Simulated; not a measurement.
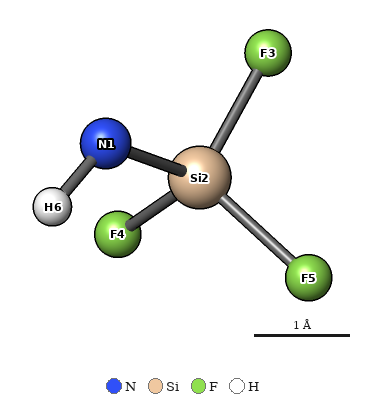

*The structure as given in the input (ball-and-stick view, seen at a tilt; atoms are numbered from 1 in the order of the input).*

Bond lengths as drawn: F–Si 1.59 to 1.60 Å, H–N 1.01 Å and N–Si 1.74 Å.

# Run report: SiNHF$_{3}$, frequency calculation

SiNHF$_{3}$, multiplicity 2, SMILES [NH][Si](F)(F)F, computed with HF/3-21G, UHF.

The geometry was optimised with HF/3-21G. Figures and captions count atoms from 1; the log counts them from 0 in places.

Input file:
```yaml
crystal:
  periodic: [false, false, false]
  atoms:
    - {symbol: N, position_ang: [-0.949020, 0.576545, 0.764535]}
    - {symbol: Si, position_ang: [0.203189, -0.094661, -0.356879]}
    - {symbol: F, position_ang: [-0.089864, 0.395040, -1.843123]}
    - {symbol: F, position_ang: [0.155982, -1.690901, -0.370269]}
    - {symbol: F, position_ang: [1.696862, 0.345191, -0.002328]}
    - {symbol: H, position_ang: [-0.975050, 0.404986, 1.761864]}
basis:
  gaussian:
    orbitals: 3-21G.json
magnetization:
  spin_polarized: true
  initial_magnetization: 1
hamiltonian:
  xc: hf
phonons:
  temperatures: {t_min: 298.15, t_max: 298.15, t_step: 1}
```

Run as:
```bash
dft run molecule.yaml --threads 1 --pin off --max-ram 3480MiB --events-out events.jsonl --progress --plain --runs-dir runs
```

What the program printed:
```
Functional definition: HF
  name "HF"
  exchange = exact_x
  correlation = 0
606 factors; integrals over basis functions are off by at most 3.2e-4 eV
mean field evaluation 1: about -17385.9302 eV, gradient 2.6e1 eV
mean field evaluation 2: about -17385.9369 eV, gradient 2.6e1 eV
mean field evaluation 4: about -17388.3398 eV, gradient 1.4e0 eV
mean field evaluation 8: about -17388.3629 eV, gradient 3.5e-4 eV
mean field evaluation 16: about -17388.1104 eV, gradient 6.1e-1 eV
mean field evaluation 32: about -17387.7636 eV, gradient 6.8e-1 eV
mean field -17388.36340904 eV, -639.0105690262 hartree, gradient 2.5e-5 eV, S^2 0.755694; 2 other end points of the search recorded, 0 dependent functions left out
the calculation of the forces begins
reference -17388.36340904 eV, -639.0105690262 hartree; 25, 24 occupied and 26, 27 virtual orbitals, 606 factors
these checks for a lower state are left out or cut short: stability, starts, cluster_reference, orbital_swaps, neighbouring_geometries, increment
606 factors; integrals over basis functions are off by at most 3.2e-4 eV
mean field -17388.36337014 eV, -639.0105675966 hartree, gradient 1.9e-6 eV, S^2 0.755682; 0 other end points of the search recorded, 0 dependent functions left out
[... from here on the field's lines of each further geometry are left out, up to the last ...]
the calculation of the forces begins
reference -17388.36326956 eV, -639.0105639005 hartree; 25, 24 occupied and 26, 27 virtual orbitals, 606 factors
these checks for a lower state are left out or cut short: stability, starts, cluster_reference, orbital_swaps, neighbouring_geometries, increment
606 factors; integrals over basis functions are off by at most 3.2e-4 eV
mean field -17388.36327035 eV, -639.0105639293 hartree, gradient 1.6e-6 eV, S^2 0.755667; 0 other end points of the search recorded, 0 dependent functions left out
the calculation of the forces begins
reference -17388.36327035 eV, -639.0105639293 hartree; 25, 24 occupied and 26, 27 virtual orbitals, 606 factors
WARN: phonons: modes at or below zero, which the zero-point energy, F, S and C_V leave out: 1, the lowest at -111.45 cm⁻¹. A minimum has none, and a first-order saddle one
Total energy: -17388.36340904 eV, -639.0105690262 hartree
Atom 0 at    -0.949020     0.576545     0.764535 Å, force     0.000182     0.000516     0.000692 eV/Å
Atom 1 at     0.203189    -0.094661    -0.356879 Å, force     0.000254    -0.000397     0.000548 eV/Å
Atom 2 at    -0.089864     0.395040    -1.843123 Å, force     0.000136    -0.000276    -0.000304 eV/Å
Atom 3 at     0.155982    -1.690901    -0.370269 Å, force    -0.000318    -0.000070    -0.000343 eV/Å
Atom 4 at     1.696862     0.345191    -0.002328 Å, force    -0.000083     0.000506    -0.000145 eV/Å
Atom 5 at    -0.975050     0.404986     1.761864 Å, force    -0.000172    -0.000279    -0.000449 eV/Å
Dipole moment:    -0.108298    -0.024512     0.558290 e Å
Vibrations: -111.45 252.97 260.49 363.01 368.20 396.44 657.23 840.71 1065.90 1113.72 1134.22 3633.74 cm⁻¹, zero-point energy 0.625290 eV
```

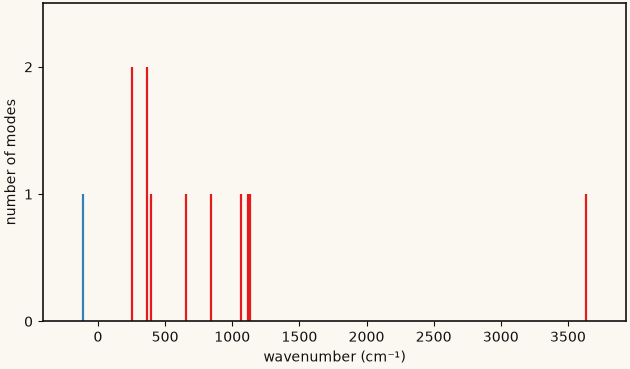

*Harmonic vibrational wavenumbers from the force constants; neighbouring modes closer than 17 cm⁻¹ are counted in one stick, and imaginary ones are drawn at negative wavenumbers.*

12 modes from 111i to 3634 cm⁻¹, 1 imaginary beyond 8i (111i cm⁻¹): a first-order saddle point, if the geometry is stationary.

Results in brief:

| quantity | value |
| --- | --- |
| outcome | converged |
| total energy | −639.010569 hartree |
| basis functions | 51 |
| largest force | 0.001 eV/Å |
| ⟨S²⟩ | 0.756 |
| zero-point energy | 0.022979 hartree |
| dipole moment | 2.73 D |
| wavenumbers, lowest and highest | 111i and 3634 cm⁻¹ |
| hardware | 1 thread of Arm Neoverse V2, 112 GiB of memory available, shared host |
| wall time | 20 s |
| peak memory | 0.12 GiB |
